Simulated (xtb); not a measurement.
Run report: C₂H₄SSi, geometry relaxation (part 2 of 2)

Continued. System: C₂H₄SSi. Method: GFN2-xTB (xtb 6.7.1).  The settings are looser than a standard set-up, so the numbers are not reference values.

Geometry of the input (Å):
```
Si -0.3649  0.9944  -0.4236
C  -0.2525  -0.7971  -0.0207
C  0.7416  -1.2403  0.7433
S  2.0294  -1.7587  1.5622
H  -1.4358  1.1501  -1.3040
H  -0.4108  1.7852  0.7872
H  0.8812  1.3462  -1.1311
H  -1.0164  -1.4313  -0.4122
```

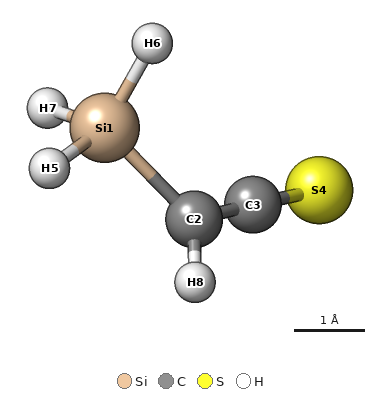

Figure 1. The geometry at step 2 of the log (ball-and-stick view, seen at a tilt; atoms are numbered from 1 in the order of the input).

Log, continued
```
------------------------------------------------------------------------
 total energy gain   :        -0.0089648 Eh       -5.6255 kcal/mol
 total RMSD          :         0.1102206 a0        0.0583 Å
 total power (kW/mol):        -4.7074259 (step) -376.7500 (real)
------------------------------------------------------------------------

 ANCopt (total)                0 d,  0 h,  0 min,  0.062 sec
 optimizer setup                ...        0 min,  0.000 sec (  0.264%)
 model hessian                  ...        0 min,  0.001 sec (  1.387%)
 ANC generation                 ...        0 min,  0.000 sec (  0.481%)
 coordinate transformation      ...        0 min,  0.000 sec (  0.166%)
 single point calculation       ...        0 min,  0.059 sec ( 94.114%)
 optimization log               ...        0 min,  0.001 sec (  1.349%)
 hessian update                 ...        0 min,  0.000 sec (  0.109%)
 rational function              ...        0 min,  0.001 sec (  1.256%)

================
 final structure:
================
8
 xtb: 6.7.1
Si          -0.29953576776751        1.01267136241874       -0.43825797249806
C           -0.21896837994406       -0.82821762744043       -0.00461069922641
C            0.73863870533640       -1.30616896597035        0.71460870278391
S            1.97789910926418       -1.74160287189973        1.55713851776470
H           -1.47999880040391        1.14907716047204       -1.29148033929198
H           -0.44331369660114        1.80777985239109        0.78201803533193
H            0.91359613252109        1.40873506246828       -1.15340860968062
H           -1.01650730240505       -1.45379397243964       -0.36490763518348

 Bond Distances (Angstroems)
 ---------------------------
Si1-C2=1.8930        Si1-H5=1.4629        Si1-H6=1.4635        Si1-H7=1.4629        C2-Si1=1.8930        C2-C3=1.2895
C2-H8=1.0757         C3-C2=1.2895         C3-S4=1.5605         S4-C3=1.5605         H5-Si1=1.4629        H6-Si1=1.4635
H7-Si1=1.4629        H8-C2=1.0757
 C  H  Rav=1.0757 sigma=0.0000  Rmin=1.0757  Rmax=1.0757     1
 C  C  Rav=1.2895 sigma=0.0000  Rmin=1.2895  Rmax=1.2895     1
 Si H  Rav=1.4631 sigma=0.0003  Rmin=1.4629  Rmax=1.4635     3
 Si C  Rav=1.8930 sigma=0.0000  Rmin=1.8930  Rmax=1.8930     1
 S  C  Rav=1.5605 sigma=0.0000  Rmin=1.5605  Rmax=1.5605     1

 selected bond angles (degree)
 --------------------
H5-Si1-C2=104.99               H6-Si1-C2=109.97               H6-Si1-H5=110.88               H7-Si1-C2=109.88
H7-Si1-H5=111.03               H7-Si1-H6=110.00               C3-C2-Si1=121.32               H8-C2-Si1=117.21
H8-C2-C3=121.46                S4-C3-C2=173.89

 selected dihedral angles (degree)
 ---------------------------------
C3-C2-Si1-H5=177.97           C3-C2-Si1-H6=297.30           C3-C2-Si1-H7= 58.52           H8-C2-Si1-H5=356.66
H8-C2-Si1-H6=115.98           H8-C2-Si1-H7=237.20           S4-C3-C2-Si1=345.50           S4-C3-C2-H8=166.88
           -------------------------------------------------
          |                Final Singlepoint                |
           -------------------------------------------------

          ...................................................
          :                      SETUP                      :
          :.................................................:
          :  # basis functions                  32          :
          :  # atomic orbitals                  30          :
          :  # shells                           14          :
          :  # electrons                        22          :
          :  max. iterations                   250          :
          :  Hamiltonian                  GFN2-xTB          :
          :  restarted?                      false          :
          :  GBSA solvation                  false          :
          :  PC potential                    false          :
          :  electronic temp.          300.0000000     K    :
          :  accuracy                    1.0000000          :
          :  -> integral cutoff          0.2500000E+02      :
          :  -> integral neglect         0.1000000E-07      :
          :  -> SCF convergence          0.1000000E-05 Eh   :
          :  -> wf. convergence          0.1000000E-03 e    :
          :  Broyden damping             0.4000000          :
          :  net charge                          0          :
          :  unpaired electrons                  0          :
          ...................................................

 iter      E             dE          RMSdq      gap      omega  full diag
   1    -11.4048648 -0.114049E+02  0.261E-05    2.30       0.0  T
   2    -11.4048648 -0.266454E-13  0.168E-05    2.30    2106.5  T
   3    -11.4048648  0.575540E-12  0.130E-05    2.30    2715.1  T

   *** convergence criteria satisfied after 3 iterations ***

         #    Occupation            Energy/Eh            Energy/eV
      -------------------------------------------------------------
         1        2.0000           -0.7347899             -19.9947
       ...           ...                  ...                  ...
         5        2.0000           -0.4940300             -13.4432
         6        2.0000           -0.4666339             -12.6978
         7        2.0000           -0.4610851             -12.5468
         8        2.0000           -0.4409837             -11.9998
         9        2.0000           -0.4407070             -11.9922
        10        2.0000           -0.4096854             -11.1481
        11        2.0000           -0.3666022              -9.9758 (HOMO)
        12                         -0.2819914              -7.6734 (LUMO)
        13                         -0.2337877              -6.3617
        14                         -0.1935200              -5.2659
        15                         -0.1826988              -4.9715
        16                         -0.1655050              -4.5036
       ...                                ...                  ...
        30                          1.1400924              31.0235
      -------------------------------------------------------------
                  HL-Gap            0.0846108 Eh            2.3024 eV
             Fermi-level           -0.3242968 Eh           -8.8246 eV

 SCC (total)                   0 d,  0 h,  0 min,  0.009 sec
 SCC setup                      ...        0 min,  0.000 sec (  1.749%)
 Dispersion                     ...        0 min,  0.000 sec (  0.589%)
 classical contributions        ...        0 min,  0.000 sec (  0.188%)
 integral evaluation            ...        0 min,  0.002 sec ( 22.421%)
 iterations                     ...        0 min,  0.002 sec ( 23.957%)
 molecular gradient             ...        0 min,  0.004 sec ( 46.952%)
 printout                       ...        0 min,  0.000 sec (  3.738%)

         :::::::::::::::::::::::::::::::::::::::::::::::::::::
         ::                     SUMMARY                     ::
         :::::::::::::::::::::::::::::::::::::::::::::::::::::
         :: total energy             -11.239803133261 Eh    ::
         :: gradient norm              0.002141959846 Eh/a0 ::
         :: HOMO-LUMO gap              2.302376126618 eV    ::
         ::.................................................::
         :: SCC energy               -11.404862453645 Eh    ::
         :: -> isotropic ES            0.015672519243 Eh    ::
         :: -> anisotropic ES          0.002573233103 Eh    ::
         :: -> anisotropic XC          0.007416256260 Eh    ::
         :: -> dispersion             -0.005213218912 Eh    ::
         :: repulsion energy           0.165059320384 Eh    ::
         :: add. restraining           0.000000000000 Eh    ::
         :: total charge              -0.000000000000 e     ::
         :::::::::::::::::::::::::::::::::::::::::::::::::::::

           -------------------------------------------------
          |                Property Printout                |
           -------------------------------------------------

    * Orbital Energies and Occupations

         #    Occupation            Energy/Eh            Energy/eV
      -------------------------------------------------------------
         1        2.0000           -0.7347899             -19.9947
         2        2.0000           -0.7130833             -19.4040
         3        2.0000           -0.6183800             -16.8270
         4        2.0000           -0.5372862             -14.6203
         5        2.0000           -0.4940300             -13.4432
         6        2.0000           -0.4666339             -12.6978
         7        2.0000           -0.4610851             -12.5468
         8        2.0000           -0.4409837             -11.9998
         9        2.0000           -0.4407070             -11.9922
        10        2.0000           -0.4096854             -11.1481
        11        2.0000           -0.3666022              -9.9758 (HOMO)
        12                         -0.2819914              -7.6734 (LUMO)
        13                         -0.2337877              -6.3617
        14                         -0.1935200              -5.2659
        15                         -0.1826988              -4.9715
        16                         -0.1655050              -4.5036
        17                         -0.1327810              -3.6132
        18                         -0.0844977              -2.2993
        19                         -0.0617691              -1.6808
        20                          0.0016132               0.0439
        21                          0.0018174               0.0495
        22                          0.0712483               1.9388
       ...                                ...                  ...
        30                          1.1400924              31.0235
      -------------------------------------------------------------
                  HL-Gap            0.0846108 Eh            2.3024 eV
             Fermi-level           -0.3242968 Eh           -8.8246 eV

     #   Z          covCN         q      C6AA      α(0)
     1  14 Si       3.663     0.462    98.353    19.008
     2   6 C        2.797    -0.180    32.680     9.365
     3   6 C        1.990     0.072    29.236     8.732
     4  16 S        0.990    -0.172   146.370    20.463
     5   1 H        0.918    -0.090     5.224     3.575
     6   1 H        0.918    -0.084     5.044     3.513
     7   1 H        0.918    -0.084     5.048     3.514
     8   1 H        0.926     0.076     2.017     2.221

 Mol. C6AA /au·bohr⁶  :       1697.465184
 Mol. C8AA /au·bohr⁸  :      65511.679116
 Mol. α(0) /au        :         70.388592

Wiberg/Mayer (AO) data.
largest (>0.10) Wiberg bond orders for each atom

 ---------------------------------------------------------------------------
     #   Z sym  total        # sym  WBO       # sym  WBO       # sym  WBO
 ---------------------------------------------------------------------------
     1  14 Si   3.662 --     7 H    0.895     6 H    0.894     5 H    0.892
                             2 C    0.812     4 S    0.120
     2   6 C    3.950 --     3 C    1.913     8 H    0.917     1 Si   0.812
                             4 S    0.243
     3   6 C    3.928 --     4 S    1.916     2 C    1.913
     4  16 S    2.336 --     3 C    1.916     2 C    0.243     1 Si   0.120
     5   1 H    0.987 --     1 Si   0.892
     6   1 H    0.993 --     1 Si   0.894
     7   1 H    0.993 --     1 Si   0.895
     8   1 H    0.994 --     2 C    0.917
 ---------------------------------------------------------------------------

Topologies differ in total number of bonds
Writing topology from bond orders to xtbtopo.mol

molecular dipole:
                 x           y           z       tot (Debye)
 q only:       -0.700       0.635      -0.563
   full:       -0.715       0.464      -0.531       2.551
molecular quadrupole (traceless):
                xx          xy          yy          xz          yz          zz
 q only:       -1.013       3.080       0.899      -2.445       2.064       0.114
  q+dip:       -0.225       3.897       0.291      -1.859       2.623      -0.065
   full:       -1.042       4.112       1.487      -2.364       2.468      -0.445

           -------------------------------------------------
          |                Geometry Summary                 |
           -------------------------------------------------

      molecular mass/u    :       88.2035209
   center of mass at/Å    :        0.6712614      -0.5680429       0.5000293
  moments of inertia/u·Å² :        0.2570836E+02   0.2829029E+03   0.3028139E+03
rotational constants/cm⁻¹ :        0.6557256E+00   0.5958805E-01   0.5566994E-01

 * 6 selected distances

     #   Z          #   Z                                           value/Å
     2   6 C        3   6 C                                       1.2894672
     3   6 C        4  16 S                                       1.5605211 (max)
     1  14 Si       5   1 H                                       1.4629041
     1  14 Si       6   1 H                                       1.4635380
     1  14 Si       7   1 H                                       1.4628726
     2   6 C        8   1 H                                       1.0757454 (min)

 * 4 distinct bonds (by element types)

   Z      Z             #   av. dist./Å        max./Å        min./Å
   1 H    6 C           1     1.0757454     1.0757454     1.0757454
   6 C    6 C           1     1.2894672     1.2894672     1.2894672
   1 H   14 Si          3     1.4631049     1.4635380     1.4628726
   6 C   16 S           1     1.5605211     1.5605211     1.5605211

optimized geometry written to: xtbopt.xyz

           -------------------------------------------------
          | TOTAL ENERGY              -11.239803133261 Eh   |
          | GRADIENT NORM               0.002141959846 Eh/α |
          | HOMO-LUMO GAP               2.302376126618 eV   |
           -------------------------------------------------

------------------------------------------------------------------------
------------------------------------------------------------------------
 total:
 *  cpu-time:     0 d,  0 h,  0 min,  0.116 sec
 * ratio c/w:     0.981 speedup
 SCF:
 *  cpu-time:     0 d,  0 h,  0 min,  0.017 sec
 * ratio c/w:     0.962 speedup
 ANC optimizer:
 *  cpu-time:     0 d,  0 h,  0 min,  0.072 sec
 * ratio c/w:     0.988 speedup
```

File xtbopt.xyz
```
8
 energy: -11.239803133261 gnorm: 0.002141959846 xtb: 6.7.1
Si          -0.29953576776751        1.01267136241874       -0.43825797249806
C           -0.21896837994406       -0.82821762744043       -0.00461069922641
C            0.73863870533640       -1.30616896597035        0.71460870278391
S            1.97789910926418       -1.74160287189973        1.55713851776470
H           -1.47999880040391        1.14907716047204       -1.29148033929198
H           -0.44331369660114        1.80777985239109        0.78201803533193
H            0.91359613252109        1.40873506246828       -1.15340860968062
H           -1.01650730240505       -1.45379397243964       -0.36490763518348
```

Standard error
```
normal termination of xtb
```

Trajectory as extended XYZ (Å, eV, eV/Å), 5 frames, from step=0 to step=4
```
8
Properties=species:S:1:pos:R:3 step=0 energy=-305.60668
Si   -0.3649    0.9944   -0.4236
C    -0.2525   -0.7971   -0.0207
C     0.7416   -1.2403    0.7433
S     2.0294   -1.7587    1.5622
H    -1.4358    1.1501   -1.3040
H    -0.4108    1.7852    0.7872
H     0.8812    1.3462   -1.1311
H    -1.0164   -1.4313   -0.4122
8
Properties=species:S:1:pos:R:3 step=1 energy=-305.82542
Si   -0.3137    1.0010   -0.4255
C    -0.2389   -0.8255   -0.0071
C     0.7206   -1.3059    0.7156
S     2.0003   -1.7045    1.5578
H    -1.4599    1.1594   -1.2934
H    -0.4237    1.7965    0.7937
H     0.9073    1.3798   -1.1477
H    -1.0202   -1.4522   -0.3922
8
Properties=species:S:1:pos:R:3 step=2 energy=-305.82970
Si   -0.3004    1.0193   -0.4464
C    -0.2064   -0.8190    0.0027
C     0.7450   -1.2522    0.7388
S     1.9603   -1.7989    1.5377
H    -1.4930    1.1449   -1.2984
H    -0.4562    1.8099    0.7802
H     0.9133    1.4127   -1.1610
H    -0.9907   -1.4682   -0.3524
8
Properties=species:S:1:pos:R:3 step=3 energy=-305.84981
Si   -0.2988    1.0143   -0.4403
C    -0.2137   -0.8267   -0.0070
C     0.7399   -1.2980    0.7204
S     1.9741   -1.7526    1.5557
H    -1.4833    1.1487   -1.2919
H    -0.4463    1.8072    0.7823
H     0.9131    1.4112   -1.1571
H    -1.0132   -1.4555   -0.3609
8
Properties=species:S:1:pos:R:3 step=4 energy=-305.85062
Si   -0.2995    1.0127   -0.4383
C    -0.2190   -0.8282   -0.0046
C     0.7386   -1.3062    0.7146
S     1.9779   -1.7416    1.5571
H    -1.4800    1.1491   -1.2915
H    -0.4433    1.8078    0.7820
H     0.9136    1.4087   -1.1534
H    -1.0165   -1.4538   -0.3649
```

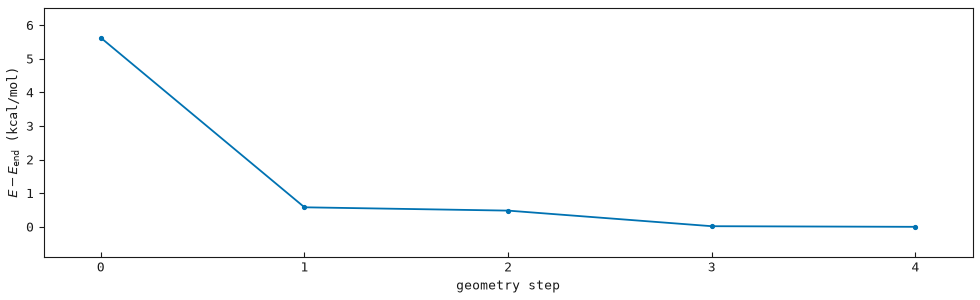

Figure 2. Progress of the relaxation, step by step (steps are counted from 0).

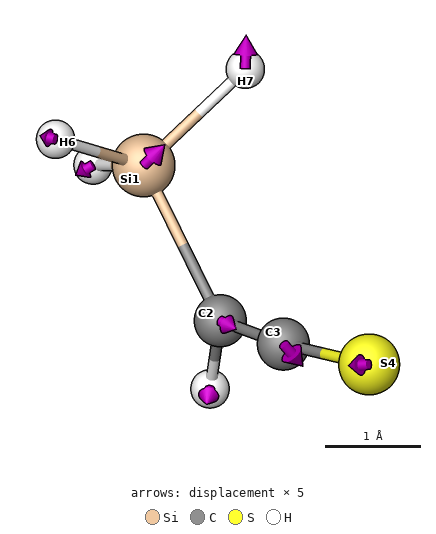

Figure 3. The starting structure with the displacements as pink arrows, magnified 5 times (ball-and-stick view, seen at a tilt). The two geometries are laid on each other by the best rigid fit. After 4 geometry steps the energy has fallen by 5.63 kcal/mol. The largest move after the best rigid fit is that of H7, 0.074 Å. By element the largest moves are H 0.074 Å, C 0.072 Å, Si 0.069 Å, S 0.054 Å. Among the contacts that change: Si1–H5 1.395 → 1.463 Å, Si1–C2 1.840 → 1.893 Å, C3–S4 1.612 → 1.561 Å, C2–C3 1.330 → 1.289 Å. Among the angles that change: H5–Si1–H6 116.3° → 110.9°, C2–Si1–H7 106.6° → 109.9°, H6–Si1–H7 107.3° → 110.0°. (Atoms are counted from 1 in the order of the input.)

Key numbers

- outcome: converged
- electrons treated: 22
- total energy: −11.239803 hartree
- dispersion energy: −0.005213 hartree
- basis functions: 32
- HOMO: −9.98 eV
- LUMO: −7.67 eV
- dipole moment: 2.55 D
- hardware: 1 thread of Intel Xeon @ 2.50GHz (Skylake/Cascade Lake), 189 GiB of memory available, shared host
- peak memory: 0.071 GiB

Settings noted for this run: method = gfn2-xtb; task = optimise; opt_level = crude; x = {}; partner = base. These settings are looser than, or depart from, a standard set-up, so the numbers are not reference values for this system.
